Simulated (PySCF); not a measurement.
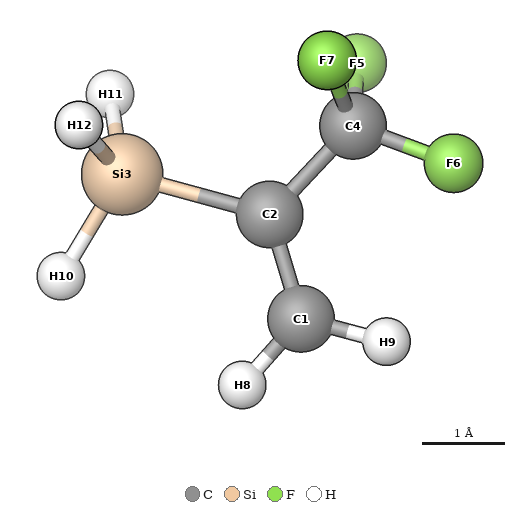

**Figure 1.** The input geometry of run 1 (ball-and-stick view, seen on its broad side; atoms are numbered from 1 in the order of the input).

**Two runs on C3H5F3Si**

System: C3H5F3Si, SMILES C=C([SiH3])C(F)(F)F.
Method of run 1: TDDFT HF/def2-SVPD, vertical, gas phase, core orbitals frozen in the response (PySCF 2.14.0).

The geometry comes from this level: PBE0-D3(BJ)/def2-SVP. Text and figures count atoms from 1; the logs count them from 0 in places.

The input, run 1:
```
{"job": {"kind": "uv", "xc": "HF", "basis": "def2-SVPD", "ip": true}, "charge": 0, "multiplicity": 1}
C     -0.637356     1.468144    -0.213568
C     -0.185918     0.224863    -0.017989
Si     1.631119    -0.224585    -0.267187
C     -1.136303    -0.853496     0.417091
F     -1.214034    -1.817849    -0.508042
F     -2.376462    -0.411476     0.636222
F     -0.711269    -1.433410     1.548143
H      0.030201     2.270635    -0.539225
H     -1.688966     1.726596    -0.055460
H      2.293179     0.971405    -0.864832
H      1.762076    -1.395828    -1.180710
H      2.273751    -0.557260     1.037578
```

The first line tells a small driver script what to run in PySCF; the rest is the geometry in Å.

Command:
```bash
OMP_NUM_THREADS=1 python <driver script> task.json out
```

Hardware: 1 CPU thread, shared host.

Output (run 1):
```
final grid: 107224 points
cycle   1  E = -703.1664083464  dE =  1.081e+00  |g| = 9.121e-01  |ddm| = 4.110e+00
cycle   2  E = -703.3081380519  dE = -1.417e-01  |g| = 5.261e-01  |ddm| = 1.903e+00
cycle   3  E = -703.3555952243  dE = -4.746e-02  |g| = 7.844e-02  |ddm| = 7.434e-01
cycle   4  E = -703.3576876665  dE = -2.092e-03  |g| = 2.419e-02  |ddm| = 2.145e-01
cycle   5  E = -703.3578737409  dE = -1.861e-04  |g| = 4.983e-03  |ddm| = 5.974e-02
cycle   6  E = -703.3578836728  dE = -9.932e-06  |g| = 1.942e-03  |ddm| = 1.462e-02
cycle   7  E = -703.3578851224  dE = -1.450e-06  |g| = 4.185e-04  |ddm| = 6.335e-03
cycle   8  E = -703.3578851974  dE = -7.500e-08  |g| = 1.159e-04  |ddm| = 1.258e-03
cycle   9  E = -703.3578852031  dE = -5.781e-09  |g| = 3.522e-05  |ddm| = 3.629e-04
cycle  10  E = -703.3578852036  dE = -4.479e-10  |g| = 1.300e-05  |ddm| = 9.293e-05
converged SCF energy = -703.3578852036

Static polarisability (au): isotropic 62.040, principal 51.138 61.343 73.640

Singlet excitations
state   eV       nm        f      main configurations
  1   7.3889    167.8   0.46718   H->L+1 0.91
  2   7.9429    156.1   0.00213   H-1->L+1 0.81
  3   8.7331    142.0   0.01971   H->L 0.52, H->L+2 0.29, H->L+4 0.09
  4   9.4449    131.3   0.00290   H->L+4 0.20, H->L 0.17, H->L+3 0.15
  5   9.7363    127.3   0.00439   H->L+6 0.33, H-4->L+1 0.30
  6   9.8277    126.2   0.02081   H-4->L+1 0.26, H->L 0.12, H->L+6 0.12
  7   9.8879    125.4   0.05674   H->L+2 0.20, H->L+4 0.18, H-4->L+1 0.16
  8  10.0067    123.9   0.04604   H->L+5 0.66
  9  10.1476    122.2   0.01277   H-2->L+4 0.29, H-2->L+2 0.28, H-2->L+3 0.08
 10  10.3257    120.1   0.02430   H->L+3 0.16, H-2->L+5 0.12, H-3->L+6 0.12

Triplet excitations (Tamm-Dancoff, eV): 3.5995 7.1951 8.3274 8.7826
Vertical ionisation energy (delta-SCF) = 9.7189 eV
```

The input of run 2 differs as follows (lines with − go, lines with + come):
```diff
-"xc": "HF"
+"xc": "B3LYP"
```

What does this change do to the results?

The total energies belong to different methods, so their difference says nothing on which is more stable or more accurate. The HOMO goes from −11.27 to −8.47 eV. The LUMO goes from 2.25 to −1.45 eV. The dipole moment goes from 2.64 to 2.32 D. The lowest excitation goes from 7.39 to 6.74 eV. The strongest computed line goes from 7.39 to 7.00 eV (the strongest in each run, whichever transition that is). The method changes from HF to B3LYP. The SCF takes 14 iterations against 10.

Output (run 2):
```
coarse grid: 11240 points
cycle   1  E = -705.7501602952  dE =  8.020e-01  |g| = 8.498e-01  |ddm| = 4.553e+00
cycle   2  E = -705.6048388165  dE =  1.453e-01  |g| = 1.297e+00  |ddm| = 2.214e+00
cycle   3  E = -705.8765383999  dE = -2.717e-01  |g| = 9.257e-02  |ddm| = 1.339e+00
cycle   4  E = -705.8777458664  dE = -1.207e-03  |g| = 5.953e-02  |ddm| = 1.970e-01
cycle   5  E = -705.8786021443  dE = -8.563e-04  |g| = 1.526e-02  |ddm| = 8.165e-02
cycle   6  E = -705.8786571677  dE = -5.502e-05  |g| = 3.110e-03  |ddm| = 2.347e-02
cycle   7  E = -705.8786598673  dE = -2.700e-06  |g| = 5.467e-04  |ddm| = 5.835e-03
final grid: 107224 points
cycle   8  E = -705.9725766098  dE = -2.839e-05  |g| = 5.012e-03  |ddm| = 8.417e-02
cycle   9  E = -705.9725716435  dE =  4.966e-06  |g| = 7.348e-03  |ddm| = 1.180e-02
cycle  10  E = -705.9725814396  dE = -9.796e-06  |g| = 3.958e-04  |ddm| = 6.522e-03
cycle  11  E = -705.9725814664  dE = -2.687e-08  |g| = 1.848e-04  |ddm| = 6.683e-04
cycle  12  E = -705.9725814738  dE = -7.363e-09  |g| = 7.536e-05  |ddm| = 3.577e-04
cycle  13  E = -705.9725814753  dE = -1.536e-09  |g| = 1.862e-05  |ddm| = 1.303e-04
cycle  14  E = -705.9725814754  dE = -7.367e-11  |g| = 5.177e-06  |ddm| = 2.944e-05
converged SCF energy = -705.9725814754

Static polarisability (au): isotropic 66.970, principal 54.825 67.991 78.095

Singlet excitations
state   eV       nm        f      main configurations
  1   6.7403    183.9   0.00230   H-1->L 0.96
  2   6.9960    177.2   0.29906   H->L 0.87, H-3->L 0.09
  3   7.3861    167.9   0.00300   H-2->L 0.98
  4   7.6101    162.9   0.00343   H->L+1 0.94
  5   7.9185    156.6   0.06516   H-3->L 0.85
  6   8.0327    154.3   0.00600   H->L+2 0.88
  7   8.1854    151.5   0.00879   H->L+3 0.93
  8   8.4646    146.5   0.00017   H-4->L 0.93
  9   8.5156    145.6   0.01627   H->L+4 0.93
 10   8.6738    142.9   0.03184   H->L+5 0.94

Triplet excitations (Tamm-Dancoff, eV): 4.2821 6.2019 7.2611 7.2850
Vertical ionisation energy (delta-SCF) = 10.7459 eV
Vertical electron affinity (delta-SCF) = -0.6779 eV
```

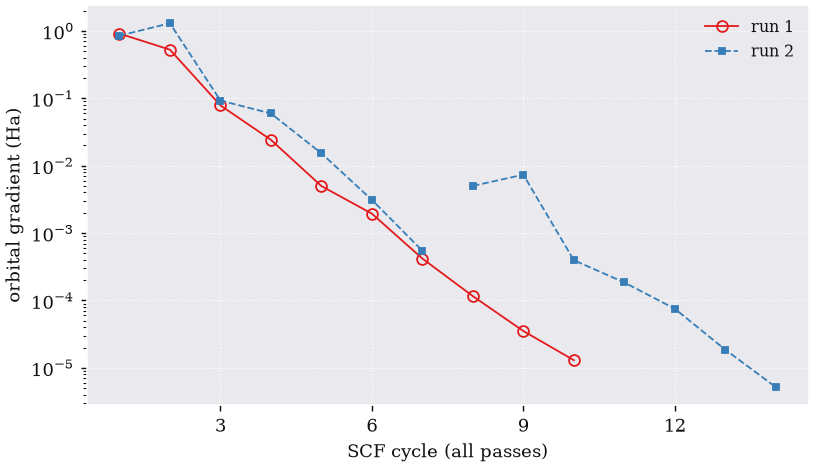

**Figure 2.** Convergence of the two runs: orbital gradient against the SCF cycle. A break in a curve parts two SCF passes (coarse and final grid). Run 1 takes 10 cycles in all, and run 2 takes 14.

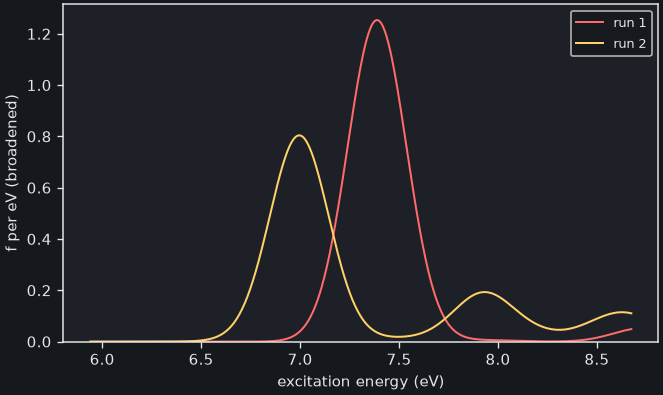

**Figure 3.** Absorption of the two runs from their computed states, each broadened by a Gaussian of 0.35 eV full width; the range ends where the shorter list of states ends.

The two runs side by side:

```tsv
quantity	run 1	run 2
outcome	converged	converged
total energy (hartree)	−703.357885	−705.972581
HOMO (eV)	−11.27	−8.47
LUMO (eV)	2.25	−1.45
dipole moment (D)	2.64	2.32
lowest excitation (eV)	7.39	6.74
SCF iterations	10	14
strongest computed line (eV)	7.39	7.00
basis functions	193	193
wall time (shared host)	19 s	2 min
```

Hardware used for the timed runs behind this: one thread of Arm Neoverse V1. The machines were shared with other jobs.
